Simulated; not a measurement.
Run report: C4H2N, energy and gradient calculation

System: C4H2N (3-cyano propargyl radical), multiplicity 2, SMILES [CH2]C#CC#N.
Method: HF/MINI, UHF.

The geometry comes from this level: PBE0-D4/def2-TZVP. Figures and captions count atoms from 1; the log counts them from 0 in places.

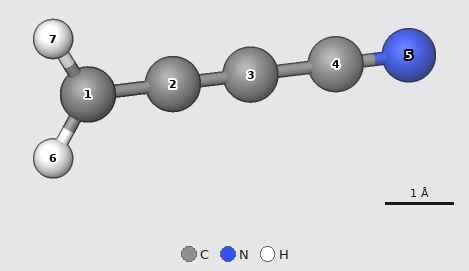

Figure 1. The input geometry (ball-and-stick view, seen at a tilt; atoms are numbered from 1 in the order of the input). Bond lengths as drawn: C–C 1.23 to 1.35 Å, C–H 1.08 Å and C–N 1.16 Å.

Input:
```yaml
basis:
  gaussian:
    orbitals: MINI.json
crystal:
  periodic: [false, false, false]
  atoms:
    - {symbol: C, position_ang: [-0.701580, 1.011680, 1.160530]}
    - {symbol: C, position_ang: [-0.142800, 0.206020, 0.236250]}
    - {symbol: C, position_ang: [0.367910, -0.530380, -0.608550]}
    - {symbol: C, position_ang: [0.928280, -1.338610, -1.535550]}
    - {symbol: "N", position_ang: [1.409810, -2.033040, -2.332040]}
    - {symbol: H, position_ang: [-1.626620, 0.732290, 1.650610]}
    - {symbol: H, position_ang: [-0.235000, 1.952040, 1.428770]}
total_charge: 0
magnetization:
  spin_polarized: true
  initial_magnetization: 1
hamiltonian:
  xc: hf
output: {forces: true, orbitals: {seedname: orbitals}}
```

Launch command:
```bash
dft run in.yaml --threads 1 --pin off --max-ram 3480MiB --events-out events.jsonl --progress --plain --runs-dir runs
```

Log:
```
Functional definition: HF
  name "HF"
  exchange = exact_x
  correlation = 0
404 factors; integrals over basis functions are off by at most 1.7e-5 eV
mean field evaluation 1: about -5583.2382 eV, gradient 2.0e1 eV
mean field evaluation 2: about -5583.3632 eV, gradient 2.0e1 eV
mean field evaluation 4: about -5586.5472 eV, gradient 3.5e0 eV
mean field evaluation 8: about -5586.9541 eV, gradient 9.3e-1 eV
mean field evaluation 16: about -5587.1255 eV, gradient 8.7e-4 eV
mean field evaluation 32: about -5586.5721 eV, gradient 5.0e0 eV
mean field -5587.12552035 eV, -205.3230757830 hartree, gradient 2.6e-5 eV, S^2 1.416500; 2 other end points of the search recorded, 0 dependent functions left out
the calculation of the forces begins
reference -5587.12552035 eV, -205.3230757830 hartree; 17, 16 occupied and 10, 11 virtual orbitals, 404 factors
Total energy: -5587.12552035 eV, -205.3230757830 hartree
Atom 0 at    -0.701580     1.011680     1.160530 Å, force    -0.681842     0.982883     1.127665 eV/Å
Atom 1 at    -0.142800     0.206020     0.236250 Å, force    -0.599856     0.865347     0.992476 eV/Å
Atom 2 at     0.367910    -0.530380    -0.608550 Å, force     0.925611    -1.334421    -1.531249 eV/Å
Atom 3 at     0.928280    -1.338610    -1.535550 Å, force    -2.777122     4.005256     4.593702 eV/Å
Atom 4 at     1.409810    -2.033040    -2.332040 Å, force     4.985744    -7.190309    -8.247047 eV/Å
Atom 5 at    -1.626620     0.732290     1.650610 Å, force    -3.729395    -1.121329     1.979064 eV/Å
Atom 6 at    -0.235000     1.952040     1.428770 Å, force     1.876861     3.792574     1.085389 eV/Å
Dipole moment:    -0.295621     0.426287     0.488993 e Å
```

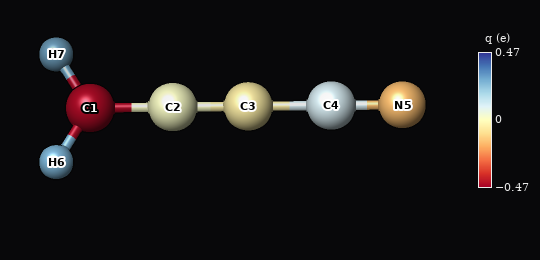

Figure 2. Mulliken charges, as the colour of each atom (ball-and-stick view, seen at a tilt; atoms are numbered from 1 in the order of the input). By element: C −0.45 to +0.10, N −0.15 and H +0.26 e.

Summary:

```csv
quantity,value
outcome,converged
total energy,−205.323076 hartree
basis functions,27
largest force,12.024 eV/Å
⟨S²⟩,1.416
SCF solution under orbital rotations,stable
HOMO (either spin),−13.01 eV
LUMO (either spin),−0.13 eV
dipole moment,3.42 D
hardware,"1 thread of Arm Neoverse V2, 24 GiB of memory available, shared host"
peak memory,0.079 GiB
```

Remarks:

⟨S²⟩ is 1.42 against 0.75 for a pure state: the solution is spin-contaminated.

The run behind this (7 atoms in its input) took 0.38 s of wall time on one thread of Arm Neoverse V2. The machine was shared, and the program was a development build.
